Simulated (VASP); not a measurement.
## ZnCu: accuracy against cost in the precision settings and k-mesh

A convergence test on ZnCu: the precision settings and k-mesh. The series runs use LDA. The precision settings tried: PREC = Low; PREC = Medium; PREC = Normal; PREC = Single; PREC = Accurate; LREAL = Auto; ADDGRID = .TRUE.; LASPH = .TRUE.. The k-mesh tried: 2 2 2; 3 3 3; 4 4 4; 5 5 5; 7 7 7; 9 9 9; 11 11 11; 14 14 14. The start is a cell from a database of measured crystal structures.

Main program and level: VASP 6.6.1; LDA; plane waves and PAW (Zn, Cu).

## (1) Set-up

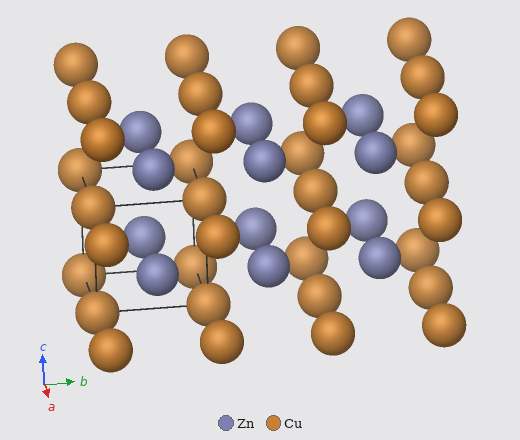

The starting structure, seen slightly off an axis (zinc blue, copper orange). 2×3×2 cells are drawn. Some periodic images of atoms are drawn too.

## (2) Precision settings: PREC = Low

PREC sets the FFT grids, and LREAL, ADDGRID and LASPH trade speed for accuracy. LDA, the lowest rung, knows the local density alone.

INCAR reads:

```
SYSTEM = ZnCu
PREC = Low
ENCUT = 400
EDIFF = 1E-06
NELM = 100
ISMEAR = -1
SIGMA = 0.05
LREAL = .FALSE.
ALGO = Normal
GGA = CA
NBANDS = 17
LORBIT = 11
LWAVE = .FALSE.
LCHARG = .FALSE.
KPAR = 2
ISIF = 2
```

POSCAR reads:

```
ZnCu
1.0
    2.9450000000      0.0000000000      0.0000000000
    0.0000000000      2.9450000000      0.0000000000
    0.0000000000      0.0000000000      2.9450000000
Zn Cu
1 1
Direct
    0.5000000000      0.5000000000      0.5000000000
    0.0000000000      0.0000000000      0.0000000000
```

KPOINTS reads:

```
Automatic mesh
0
Gamma
9 9 9
0 0 0
```

Potentials, in the order of the species: Zn and Cu (PBE family, release 64).

Run with:

```
> mpirun -np 2 vasp_std
```

What it wrote:

```text
[banner, memory and clock lines left out]
running    2 mpi-ranks, on    1 nodes
 distrk:  each k-point on    1 cores,    2 groups
 distr:  one band on    1 cores,    1 groups

 POSCAR found type information on POSCAR ZnCu
 POSCAR found :  2 types and       2 ions
|                                                                             |
|               ----> ADVICE to this user running VASP <----                  |
|                                                                             |
|     You enforced a specific xc type in the INCAR file but a different       |
|     [... a line on the potential file left out ...]
|     I HOPE YOU KNOW WHAT YOU ARE DOING!                                     |
|                                                                             |

 LDA part: xc-table for (Slater(with rela. corr.)+CA(PZ))
 , standard interpolation
 POSCAR, INCAR and KPOINTS ok, starting setup
 FFT: planning ... GRIDC
 FFT: planning ... GRID_SOFT
 FFT: planning ... GRID
 WAVECAR not read
 entering main loop
       N       E                     dE             d eps       ncg     rms          rms(c)
DAV:   1     0.978853633053E+02    0.97885E+02   -0.97987E+03  1294   0.187E+03
DAV:   2    -0.500757561651E+01   -0.10289E+03   -0.99259E+02  1192   0.278E+02
DAV:   3    -0.820047564775E+01   -0.31929E+01   -0.31760E+01  1379   0.639E+01
DAV:   4    -0.822073121637E+01   -0.20256E-01   -0.20251E-01  1397   0.468E+00
DAV:   5    -0.822105989102E+01   -0.32867E-03   -0.32867E-03  1479   0.619E-01BRMIX: very serious problems
 the old and the new charge density differ
 old charge density:    23.00000 new   22.99967
BRMIX: very serious problems
 the old and the new charge density differ
 old charge density:    23.00000 new   22.99967
    0.106E+01
DAV:   6    -0.802298895230E+01    0.19807E+00   -0.20624E+01  1275   0.110E+02    0.693E+00
DAV:   7    -0.677725504152E+01    0.12457E+01   -0.42517E+00  1287   0.116E+02    0.209E+00
DAV:   8    -0.677621285552E+01    0.10422E-02   -0.22551E-01  1551   0.678E+00    0.120E+00
DAV:   9    -0.676591842032E+01    0.10294E-01   -0.12951E-02  1548   0.233E+00    0.849E-02
DAV:  10    -0.676584801876E+01    0.70402E-04   -0.72755E-04  1819   0.602E-01    0.428E-02
DAV:  11    -0.676584281897E+01    0.51998E-05   -0.84330E-05  1481   0.270E-01    0.126E-02
DAV:  12    -0.676584235280E+01    0.46617E-06   -0.78179E-06  1452   0.644E-02
   1 F= -.67658424E+01 E0= -.67637284E+01  d E =-.422793E-02
```

Wall time 2 s (2 MPI ranks of Intel Xeon 6975P-C (Granite Rapids), shared host); peak memory 0.2 GiB.

The logs omit lines about the potential files and the build; timing stands in the text.

From OUTCAR (step 2):

```text
ion  position               nearest neighbor table
   1  0.500  0.500  0.500-   2 2.55   2 2.55   2 2.55   2 2.55   2 2.55   2 2.55   2 2.55   2 2.55

  LATTYP: Found a simple cubic cell.
 ALAT       =     2.9450000000

 Subroutine GETGRP returns: Found 48 space group operations
 (whereof 48 operations were pure point group operations)

The static configuration has the point symmetry O_h .

 Found     35 irreducible k-points:

   k-points           NKPTS =     35   k-points in BZ     NKDIM =     35   number of bands    NBANDS=     17

   dimension x,y,z NGX =    14 NGY =   14 NGZ =   14
   dimension x,y,z NGXF=    18 NGYF=   18 NGZF=   18

   ENCUT  =  400.0 eV  29.40 Ry    5.42 a.u.   4.80  4.80  4.80*2*pi/ulx,y,z

   NELECT =      23.0000    total number of electrons

 k-points in reciprocal lattice and weights: Automatic mesh
   0.00000000  0.00000000  0.00000000       0.001
   0.11111111  0.00000000  0.00000000       0.008
   0.22222222  0.00000000  0.00000000       0.008
   0.33333333  0.00000000  0.00000000       0.008
   0.44444444  0.00000000  0.00000000       0.008
   0.11111111  0.11111111  0.00000000       0.016
   0.22222222  0.11111111  0.00000000       0.033
   0.33333333  0.11111111  0.00000000       0.033
   0.44444444  0.11111111  0.00000000       0.033
[...]
0.44444444  0.44444444  0.33333333       0.033
   0.44444444  0.44444444  0.44444444       0.011

 average (electrostatic) potential at core
       1 -33.9416       2 -65.8943

 E-fermi :   5.1973

 k-point     1 :       0.0000    0.0000    0.0000
  band No.  band energies     occupation
    ...
      7       1.5372      2.00000
      8       1.5372      2.00000
      9       2.3675      2.00000
     10       2.3675      2.00000
     11       2.3675      2.00000
     12      11.2982      0.00000
     13      11.2982      0.00000
     14      11.2982      0.00000
     15      16.5152      0.00000
     16      16.5152      0.00000
    ...

 k-point     2 :       0.1111    0.0000    0.0000
  band No.  band energies     occupation
    ...
      7       1.5242      2.00000
      8       1.5568      2.00000
      9       2.2943      2.00000
     10       2.2943      2.00000
     11       2.3589      2.00000
     12       9.5109      0.00000
     13      11.6360      0.00000
     14      11.6360      0.00000
     15      16.6346      0.00000
     16      17.0175      0.00000
    ...

 k-point     3 :       0.2222    0.0000    0.0000
  band No.  band energies     occupation
    ...
      7       1.4904      2.00000
      8       1.5702      2.00000
      9       2.1207      2.00000
     10       2.1207      2.00000
     11       2.3369      2.00000
     12       6.7243      0.00000
     13      12.5987      0.00000
     14      12.5987      0.00000
     15      17.0002      0.00000
     16      17.3681      0.00000
    ...

  Total       -1.5329677     -1.5329677     -1.5329677      0.0000000      0.0000000     -0.0000000
  in kB      -96.1585034    -96.1585034    -96.1585034      0.0000000      0.0000000     -0.0000000
  external PRESSURE =     -96.1585034 kB  Pullay stress =       0.0000000 kB

  energy-cutoff  :      400.00
  volume of cell :       25.54
      direct lattice vectors                 reciprocal lattice vectors
     2.945000000  0.000000000  0.000000000     0.339558574  0.000000000  0.000000000
     0.000000000  2.945000000  0.000000000     0.000000000  0.339558574  0.000000000
     0.000000000  0.000000000  2.945000000     0.000000000  0.000000000  0.339558574

 POSITION                                       TOTAL-FORCE (eV/Angst)
 -----------------------------------------------------------------------------------
      1.47250      1.47250      1.47250         0.000000      0.000000      0.000000
      0.00000      0.00000      0.00000         0.000000      0.000000      0.000000
 -----------------------------------------------------------------------------------
    total drift:                                0.000000      0.000000      0.000000

  FREE ENERGIE OF THE ION-ELECTRON SYSTEM (eV)
  ---------------------------------------------------
  free  energy   TOTEN  =        -6.7658423528 eV

  energy  without entropy=       -6.7616144246  energy(sigma->0) =       -6.76372839

 total charge
# of ion       s       p       d       tot
------------------------------------------
    1        0.596   0.526   9.743  10.866
    2        0.439   0.384   9.188  10.012
--------------------------------------------------
tot          1.036   0.910  18.931  20.877

[... 3 further parts left out ...]
```

This run has no spin polarisation. Its electron count is odd, so without a moment it is a metal by construction. The k-mesh is coarse for a metal. The PAW data sets were made with PBE, though LDA sets exist; this is a small mismatch.

Numbers from this step:

```
SCF cycles              : 12
electrons               : 23
bands                   : 17
irreducible k-points    : 35
symmetry operations     : 48
free energy (TOTEN)     : -6.766 eV
energy at zero smearing : -6.764 eV
Fermi energy            : 5.197 eV
pressure                : -9.616 GPa
metallic                : yes
```

The series starts at -3.3819 eV an atom and -9.62 GPa, after 12 cycles in 2 s.

## (3) Precision settings: PREC = Medium

INCAR, as its differences from that of step 2:

```diff
@@ -1,3 +1,3 @@
 SYSTEM = ZnCu
-PREC = Low
+PREC = Medium
 ENCUT = 400
```

POSCAR is that of step 2.

KPOINTS is that of step 2.

Run with:

```
> mpirun -np 2 vasp_std
```

What it wrote:

```text
[banner, memory and clock lines left out]
running    2 mpi-ranks, on    1 nodes
[...]
[... a notice as in an earlier step ...]

 LDA part: xc-table for (Slater(with rela. corr.)+CA(PZ))
 , standard interpolation
 POSCAR, INCAR and KPOINTS ok, starting setup
[...]
entering main loop
       N       E                     dE             d eps       ncg     rms          rms(c)
DAV:   1     0.978826704113E+02    0.97883E+02   -0.97987E+03  1294   0.187E+03
DAV:   2    -0.501022938881E+01   -0.10289E+03   -0.99259E+02  1192   0.278E+02
DAV:   3    -0.820313650903E+01   -0.31929E+01   -0.31760E+01  1379   0.639E+01
DAV:   4    -0.822339194188E+01   -0.20255E-01   -0.20251E-01  1397   0.468E+00
[...]
DAV:  10    -0.676822914299E+01    0.70809E-04   -0.72978E-04  1819   0.605E-01    0.428E-02
DAV:  11    -0.676822387892E+01    0.52641E-05   -0.84663E-05  1489   0.270E-01    0.126E-02
DAV:  12    -0.676822341576E+01    0.46316E-06   -0.77783E-06  1444   0.642E-02
   1 F= -.67682234E+01 E0= -.67661109E+01  d E =-.422502E-02
```

It took 2.2 s on 2 MPI ranks; peak memory 0.2 GiB; 2.9 s of CPU time.

From OUTCAR (step 3):

```text
  Total       -1.4935932     -1.4935932     -1.4935932      0.0000000      0.0000000     -0.0000000
  in kB      -93.6886564    -93.6886564    -93.6886564      0.0000000      0.0000000     -0.0000000
  external PRESSURE =     -93.6886564 kB  Pullay stress =       0.0000000 kB

 POSITION                                       TOTAL-FORCE (eV/Angst)
 -----------------------------------------------------------------------------------
      1.47250      1.47250      1.47250         0.000000      0.000000      0.000000
      0.00000      0.00000      0.00000         0.000000      0.000000      0.000000
 -----------------------------------------------------------------------------------
    total drift:                                0.000000      0.000000     -0.000000

  FREE ENERGIE OF THE ION-ELECTRON SYSTEM (eV)
  ---------------------------------------------------
  free  energy   TOTEN  =        -6.7682234158 eV

  energy  without entropy=       -6.7639983923  energy(sigma->0) =       -6.76611090

[... 2 parts as in an earlier step ...]

[... 1 further part left out ...]
[key lines of the parts left out:]
E-fermi :   5.1970
```

Against the first of the series the energy moves by -1.19 meV an atom and the pressure by +0.25 GPa, after 12 cycles in 2.2 s.

## (4) Precision settings: PREC = Normal

INCAR, as its differences from that of step 3:

```diff
@@ -1,3 +1,3 @@
 SYSTEM = ZnCu
-PREC = Medium
+PREC = Normal
 ENCUT = 400
```

POSCAR is that of step 3.

KPOINTS is that of step 3.

Run with:

```
> mpirun -np 2 vasp_std
```

What it wrote:

```text
[... set-up lines as in an earlier step ...]
 entering main loop
       N       E                     dE             d eps       ncg     rms          rms(c)
DAV:   1     0.978819875939E+02    0.97882E+02   -0.97987E+03  1294   0.187E+03
DAV:   2    -0.501089096122E+01   -0.10289E+03   -0.99259E+02  1192   0.278E+02
DAV:   3    -0.820379800568E+01   -0.31929E+01   -0.31760E+01  1379   0.639E+01
DAV:   4    -0.822405339259E+01   -0.20255E-01   -0.20251E-01  1397   0.468E+00
[...]
DAV:  10    -0.676886190474E+01    0.70852E-04   -0.72970E-04  1819   0.605E-01    0.428E-02
DAV:  11    -0.676885663821E+01    0.52665E-05   -0.84625E-05  1489   0.270E-01    0.126E-02
DAV:  12    -0.676885617633E+01    0.46188E-06   -0.77701E-06  1444   0.642E-02
   1 F= -.67688562E+01 E0= -.67667439E+01  d E =-.422463E-02
```

Wall time 2.4 s (2 MPI ranks); peak memory 0.21 GiB.

From OUTCAR (step 4):

```text
  Total       -1.5151656     -1.5151656     -1.5151656      0.0000000     -0.0000000      0.0000000
  in kB      -95.0418285    -95.0418285    -95.0418285      0.0000000     -0.0000000      0.0000000
  external PRESSURE =     -95.0418285 kB  Pullay stress =       0.0000000 kB

 POSITION                                       TOTAL-FORCE (eV/Angst)
 -----------------------------------------------------------------------------------
      1.47250      1.47250      1.47250         0.000000      0.000000      0.000000
      0.00000      0.00000      0.00000         0.000000      0.000000      0.000000
 -----------------------------------------------------------------------------------
    total drift:                                0.000000     -0.000000      0.000000

  FREE ENERGIE OF THE ION-ELECTRON SYSTEM (eV)
  ---------------------------------------------------
  free  energy   TOTEN  =        -6.7688561763 eV

  energy  without entropy=       -6.7646315447  energy(sigma->0) =       -6.76674386

[... 2 parts as in an earlier step ...]

[... 1 further part left out ...]
[key lines of the parts left out:]
E-fermi :   5.1970
```

Against the first of the series the energy moves by -1.51 meV an atom and the pressure by +0.11 GPa, after 12 cycles in 2.4 s.

## (5) Precision settings: PREC = Single

INCAR, as its differences from that of step 4:

```diff
@@ -1,3 +1,3 @@
 SYSTEM = ZnCu
-PREC = Normal
+PREC = Single
 ENCUT = 400
```

POSCAR is that of step 4.

KPOINTS is that of step 4.

Run with:

```
> mpirun -np 2 vasp_std
```

What it wrote:

```text
[... set-up lines as in an earlier step ...]
 entering main loop
       N       E                     dE             d eps       ncg     rms          rms(c)
DAV:   1     0.978712268656E+02    0.97871E+02   -0.97983E+03  1294   0.187E+03
DAV:   2    -0.501623121137E+01   -0.10289E+03   -0.99254E+02  1192   0.278E+02
DAV:   3    -0.820954560228E+01   -0.31933E+01   -0.31764E+01  1379   0.639E+01
DAV:   4    -0.822980691598E+01   -0.20261E-01   -0.20257E-01  1397   0.468E+00
[...]
DAV:  10    -0.677536325503E+01    0.70940E-04   -0.73023E-04  1819   0.605E-01    0.428E-02
DAV:  11    -0.677535797579E+01    0.52792E-05   -0.84640E-05  1489   0.270E-01    0.126E-02
DAV:  12    -0.677535751973E+01    0.45606E-06   -0.77599E-06  1444   0.641E-02
   1 F= -.67753575E+01 E0= -.67732463E+01  d E =-.422237E-02
```

Run time: 3.8 s. Hardware: 2 MPI ranks; peak memory 0.21 GiB; 6.2 s of CPU time.

OUTCAR, selected parts (step 5):

```text
  Total       -1.4835858     -1.4835858     -1.4835858     -0.0000000     -0.0000000      0.0000000
  in kB      -93.0609244    -93.0609244    -93.0609244     -0.0000000     -0.0000000      0.0000000
  external PRESSURE =     -93.0609244 kB  Pullay stress =       0.0000000 kB

 POSITION                                       TOTAL-FORCE (eV/Angst)
 -----------------------------------------------------------------------------------
      1.47250      1.47250      1.47250         0.000000      0.000000      0.000000
      0.00000      0.00000      0.00000         0.000000      0.000000      0.000000
 -----------------------------------------------------------------------------------
    total drift:                               -0.000000     -0.000000     -0.000000

  FREE ENERGIE OF THE ION-ELECTRON SYSTEM (eV)
  ---------------------------------------------------
  free  energy   TOTEN  =        -6.7753575197 eV

  energy  without entropy=       -6.7711351478  energy(sigma->0) =       -6.77324633

[... 2 parts as in an earlier step ...]

[... 1 further part left out ...]
[key lines of the parts left out:]
E-fermi :   5.1968
```

Against the first of the series the energy moves by -4.76 meV an atom and the pressure by +0.31 GPa, after 12 cycles in 3.8 s.

## (6) Precision settings: PREC = Accurate

INCAR, as its differences from that of step 5:

```diff
@@ -1,3 +1,3 @@
 SYSTEM = ZnCu
-PREC = Single
+PREC = Accurate
 ENCUT = 400
```

POSCAR is that of step 5.

KPOINTS is that of step 5.

Run with:

```
> mpirun -np 2 vasp_std
```

What it wrote:

```text
[... set-up lines as in an earlier step ...]
 entering main loop
       N       E                     dE             d eps       ncg     rms          rms(c)
DAV:   1     0.978772699294E+02    0.97877E+02   -0.97983E+03  1294   0.187E+03
DAV:   2    -0.501020398596E+01   -0.10289E+03   -0.99254E+02  1192   0.278E+02
DAV:   3    -0.820348385643E+01   -0.31933E+01   -0.31764E+01  1379   0.639E+01
DAV:   4    -0.822374505938E+01   -0.20261E-01   -0.20256E-01  1397   0.468E+00
[...]
DAV:  10    -0.676859197760E+01    0.70908E-04   -0.73030E-04  1819   0.605E-01    0.428E-02
DAV:  11    -0.676858669815E+01    0.52795E-05   -0.84705E-05  1489   0.270E-01    0.126E-02
DAV:  12    -0.676858623804E+01    0.46011E-06   -0.77718E-06  1444   0.642E-02
   1 F= -.67685862E+01 E0= -.67664739E+01  d E =-.422470E-02
```

The job ended after 4 s (2 MPI ranks; peak memory 0.23 GiB).

OUTCAR, selected parts (step 6):

```text
  Total       -1.5023041     -1.5023041     -1.5023041     -0.0000000     -0.0000000      0.0000000
  in kB      -94.2350663    -94.2350663    -94.2350663     -0.0000000     -0.0000000      0.0000000
  external PRESSURE =     -94.2350663 kB  Pullay stress =       0.0000000 kB

 POSITION                                       TOTAL-FORCE (eV/Angst)
 -----------------------------------------------------------------------------------
      1.47250      1.47250      1.47250         0.000000      0.000000      0.000000
      0.00000      0.00000      0.00000         0.000000      0.000000      0.000000
 -----------------------------------------------------------------------------------
    total drift:                               -0.000000      0.000000     -0.000000

  FREE ENERGIE OF THE ION-ELECTRON SYSTEM (eV)
  ---------------------------------------------------
  free  energy   TOTEN  =        -6.7685862380 eV

  energy  without entropy=       -6.7643615352  energy(sigma->0) =       -6.76647389

[... 2 parts as in an earlier step ...]

[... 1 further part left out ...]
[key lines of the parts left out:]
E-fermi :   5.1970
```

Against the first of the series the energy moves by -1.37 meV an atom and the pressure by +0.19 GPa, after 12 cycles in 4 s.

(Continued in part 2 of 3.)

[Lines on the potential files, build, host, timing and source positions are cut from VASP's logs without a mark.]

[Logs are printed without paths, hosts, clocks, repeated set-up lines and the standing remarks that a program may print on its own settings, such as how far it seeks lower states.]

[Hosts, paths, dates, database ids (printed as entryN), source tags and the programs' standing remarks are cut or masked in the printed files.]

[A measured line is paired with the nearest computed mode of its activity, which favours agreement.]

[In band tables of VASP the shares of atoms and orbitals are scaled to a sum of 1 inside the atoms' spheres.]
